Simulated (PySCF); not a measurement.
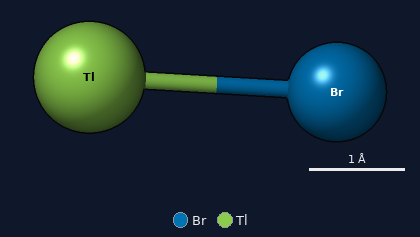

The structure as given in the input (ball-and-stick view, seen at a tilt). Sticks mark near contacts.

# Single-point calculation, with input and output: TlBr

- system: TlBr
- method: SVWN5/def2-TZVPPD, RKS, core potentials def2-svp (PySCF 2.14.0)

Log:
```
converged SCF energy = -2742.980912932
E = -2742.9809129320 Eh
```

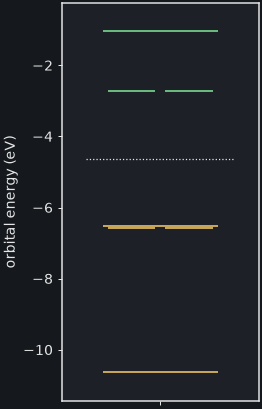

Orbital energies near the frontier; the dotted line parts filled from empty levels, and levels within 0.02 eV of each other stand side by side. Highest filled −6.52 eV, lowest empty −2.72 eV, 3.80 eV apart.

This output came from the following input.

Input (input.py):
```python
# TlBr
from pyscf import gto, dft

mol = gto.Mole()
mol.atom = '''
Br       0.000000       0.000000       0.000000
Tl       0.000000       0.000000       2.618191
'''
mol.verbose = 3
mol.basis = 'def2-tzvppd'
mol.spin = 0
mol.ecp = {'Tl': 'def2-svp'}
mol.max_memory = 1860
mol.build()

calc0 = dft.RKS(mol, xc='svwn')
calc0.grids.level = 5
calc0.conv_tol = 1e-10
calc0.kernel()
if not calc0.converged:
    calc0 = calc0.newton().run(calc0.mo_coeff, calc0.mo_occ)

e_tot = calc0.e_tot
print('E = %.10f Eh' % e_tot)
```

Launch command:
```bash
OMP_NUM_THREADS=1 python input.py
```

Results in brief:

| quantity | value |
| --- | --- |
| outcome | converged |
| total energy | −2742.980913 hartree |
| basis functions | 113 |
| HOMO | −6.52 eV |
| LUMO | −2.72 eV |
| dipole moment | 4.09 D |
| hardware | 1 thread of Intel Xeon @ 2.50GHz (Skylake/Cascade Lake), 189 GiB of memory available, shared host |
| wall time | 16 s |
| peak memory | 0.41 GiB |
